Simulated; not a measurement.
# W/ZnO/Ta, plane by plane

A film of ZnO between W and Ta, with empty space beyond the electrodes. The atoms were relaxed with PBE.

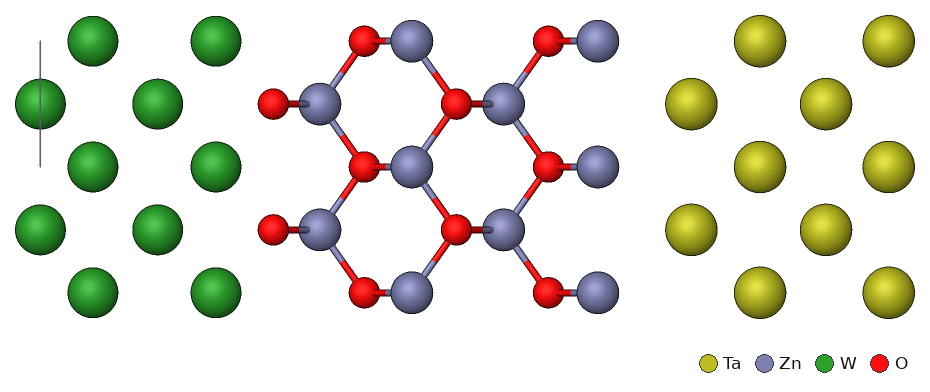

ZnO has the zinc-blende structure here. Left to right the picture shows four planes of W, eight planes that each hold Zn or O, and four planes of Ta. From its first to its last plane the ZnO film measures 8.31 Å. Next to it the electrodes' nearest planes stand 1.47 Å away on the left and 2.40 Å on the right. To share one net in the plane, the materials are stretched (+) or compressed (−) along the interface: W by +1.6 %, ZnO by −1.6 % and Ta by −2.7 %.

| plane | atoms | distance to the next (Å) |
| --- | --- | --- |
| 1 | 1 W | 1.35 |
| 2 | 1 W | 1.66 |
| 3 | 1 W | 1.49 |
| 4 | 1 W | 1.47 |
| 5 | 1 O | 1.19 |
| 6 | 1 Zn | 1.14 |
| 7 | 1 O | 1.22 |
| 8 | 1 Zn | 1.14 |
| 9 | 1 O | 1.21 |
| 10 | 1 Zn | 1.15 |
| 11 | 1 O | 1.27 |
| 12 | 1 Zn | 2.40 |
| 13 | 1 Ta | 1.76 |
| 14 | 1 Ta | 1.69 |
| 15 | 1 Ta | 1.61 |
| 16 | 1 Ta |  |

The run (relaxation of atoms, PBE, TaZnWO, 16 atoms, k-mesh 8×8×1, cutoff 420 eV) took 82 s on 8 threads of Arm Neoverse V1, shared host.
